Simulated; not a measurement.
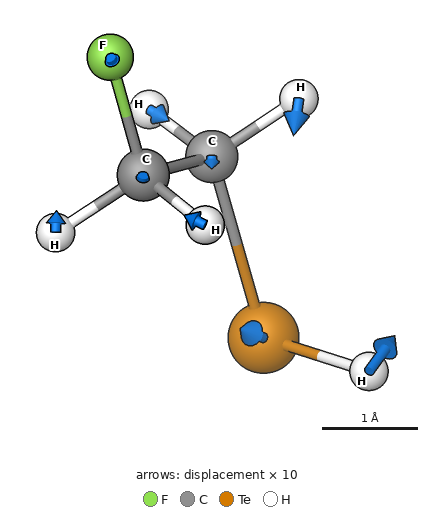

A relaxation of C2H5FTe. The starting structure is drawn; blue arrows show the displacements, magnified 10 times. The two geometries are superimposed by the best rigid fit.

The picture is a ball-and-stick view, seen from a free direction.

The start comes from PBE-D4/def2-SVP.

The calculation used RKS PBE0-D4/def2-TZVP.

Input
```yaml
crystal:
  periodic: [false, false, false]
  atoms:
    - {symbol: F, position_ang: [-1.972812, 0.018862, 0.853903]}
    - {symbol: C, position_ang: [-0.921437, 0.321344, -0.005352]}
    - {symbol: C, position_ang: [0.377483, -0.195704, 0.582343]}
    - {symbol: Te, position_ang: [2.094316, 0.278582, -0.687404]}
    - {symbol: H, position_ang: [-0.877512, 1.424346, -0.150266]}
    - {symbol: H, position_ang: [-1.123717, -0.149638, -0.994163]}
    - {symbol: H, position_ang: [0.595935, 0.296633, 1.551594]}
    - {symbol: H, position_ang: [0.351649, -1.290540, 0.744060]}
    - {symbol: H, position_ang: [1.564695, -0.750285, -1.911815]}
basis:
  gaussian: {orbitals: def2-TZVP}
hamiltonian: {xc: pbe0, dispersion: d4}
relax: {f_tol: 0.005, max_steps: 150}
```

What happened in the run?

Answer. The largest move after the best rigid fit is that of H9, 0.063 Å. By element the largest moves are H 0.063 Å, Te 0.047 Å, F 0.016 Å, C 0.015 Å. Some distances before and after: C3–Te4 2.187 → 2.147 Å, Te4–H9 1.685 → 1.658 Å, C2–H5 1.113 → 1.093 Å, C2–C3 1.517 → 1.504 Å. Over 7 accepted moves (9 points after the start) the energy falls by 0.048 eV. The largest force component goes from 0.64 to 0.0019 eV/Å. The line search rejected the trial steps at points 4, 7 of the run. The run took 23 s on 4 threads of AMD EPYC 7B13, on a shared host.
